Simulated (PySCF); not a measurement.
**Excited-state calculation, with input and output: CH$_{6}$P$_{2}$Si**

System: CH$_{6}$P$_{2}$Si.
Method: TDDFT PBE0/def2-SVPD, vertical, gas phase, core orbitals frozen in the response (PySCF 2.14.0).

The geometry comes from this level: GFN2-xTB.

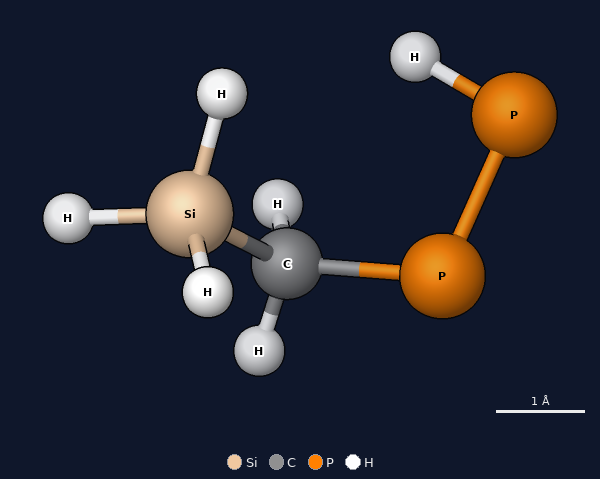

The structure (ball-and-stick view, seen at a tilt). Bond lengths as drawn: C–H 1.09 Å, C–P 1.85 Å, C–Si 1.91 Å, H–P 1.40 Å, H–Si 1.46 to 1.47 Å and P–P 2.03 Å.

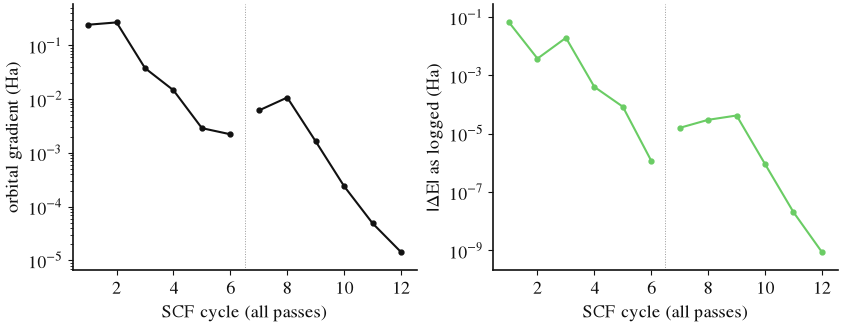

Convergence of the self-consistent field: orbital gradient and size of the energy change against the SCF cycle. The dotted line marks the change from a coarse to the final integration grid. The first 6 cycles use a coarse grid, the final grid takes over at cycle 7, and the field converges after 12 cycles in all.

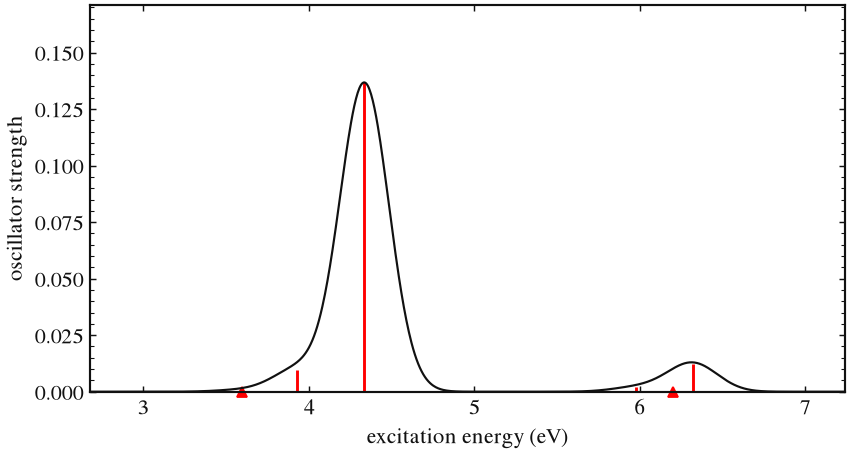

Computed excitations as sticks (degenerate states added up, dark ones marked on the axis), with a Gaussian envelope of 0.35 eV full width at half maximum, scaled to the tallest. Of the 6 states the lowest lies at 3.59 eV (f = 0.001); the strongest line is at 4.34 eV, or 286 nm (f = 0.137).

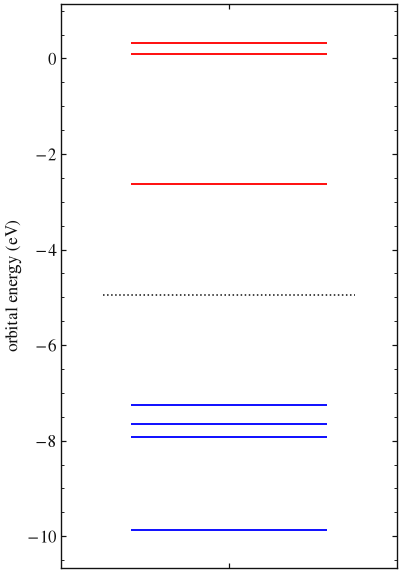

Orbital energies near the frontier; the dotted line parts filled from empty levels, and levels within 0.02 eV of each other stand side by side. Highest filled −7.26 eV, lowest empty −2.62 eV, 4.64 eV apart.

The input and output of the run follow.

**The input**
```
{"job": {"kind": "uv", "xc": "PBE0", "basis": "def2-SVPD", "nstates": 6, "ntriplets": 2}, "charge": 0, "multiplicity": 1}
Si    -1.281075     0.506409     0.258260
C     -0.033598    -0.768853    -0.432293
P      1.268390    -1.188050     0.819332
P      2.748070     0.182585     0.582981
H     -1.823885     0.009017     1.521177
H     -0.578836     1.775413     0.468227
H     -2.333212     0.667367    -0.746988
H     -0.561153    -1.694956    -0.663271
H      0.415683    -0.401009    -1.355243
H      2.188499     0.916731    -0.474709
```

The first line tells a small driver script what to run in PySCF; the rest is the geometry in Å.

Launch command:
```bash
OMP_NUM_THREADS=1 python <driver script> task.json out
```

**Log**
```
coarse grid: 9680 points
cycle   1  E = -1012.9955115194  dE =  6.538e-02  |g| = 2.421e-01  |ddm| = 3.578e+00
cycle   2  E = -1012.9917458363  dE =  3.766e-03  |g| = 2.674e-01  |ddm| = 6.812e-01
cycle   3  E = -1013.0111392569  dE = -1.939e-02  |g| = 3.772e-02  |ddm| = 3.294e-01
cycle   4  E = -1013.0115421664  dE = -4.029e-04  |g| = 1.463e-02  |ddm| = 8.655e-02
cycle   5  E = -1013.0116265450  dE = -8.438e-05  |g| = 2.889e-03  |ddm| = 3.076e-02
cycle   6  E = -1013.0116277220  dE = -1.177e-06  |g| = 2.222e-03  |ddm| = 8.098e-03
final grid: 79224 points
cycle   7  E = -1013.1264675727  dE = -1.590e-05  |g| = 6.155e-03  |ddm| = 5.567e-02
cycle   8  E = -1013.1264375981  dE =  2.997e-05  |g| = 1.072e-02  |ddm| = 2.548e-02
cycle   9  E = -1013.1264797307  dE = -4.213e-05  |g| = 1.641e-03  |ddm| = 1.771e-02
cycle  10  E = -1013.1264806429  dE = -9.122e-07  |g| = 2.403e-04  |ddm| = 2.567e-03
cycle  11  E = -1013.1264806634  dE = -2.047e-08  |g| = 4.918e-05  |ddm| = 4.844e-04
cycle  12  E = -1013.1264806642  dE = -8.786e-10  |g| = 1.433e-05  |ddm| = 1.188e-04
converged SCF energy = -1013.1264806642

Static polarisability (au): isotropic 93.378, principal 73.600 86.536 119.998

Singlet excitations
state   eV       nm        f      main configurations
  1   3.5941    345.0   0.00081   H-1->L 0.96
  2   3.9286    315.6   0.00977   H-2->L 0.90
  3   4.3356    286.0   0.13678   H->L 0.85
  4   5.9804    207.3   0.00191   H->L+1 0.68, H->L+2 0.28
  5   6.1996    200.0   0.00080   H-3->L 0.83, H-5->L 0.10
  6   6.3225    196.1   0.01229   H-5->L 0.38, H-4->L 0.36, H-3->L 0.09

Triplet excitations (Tamm-Dancoff, eV): 2.0891 2.7426
```

**Summary**

- outcome: converged
- total energy: −1013.126481 hartree
- HOMO: −7.26 eV
- LUMO: −2.62 eV
- dipole moment: 2.10 D
- mean polarisability: 93.38 a.u.
- lowest singlet excitation: 3.59 eV
- hardware: 1 CPU thread, shared host
- wall time: 7.8 s
- peak memory: 0.63 GiB

Hardware used: one thread of Arm Neoverse V2. The machine was shared with other jobs.
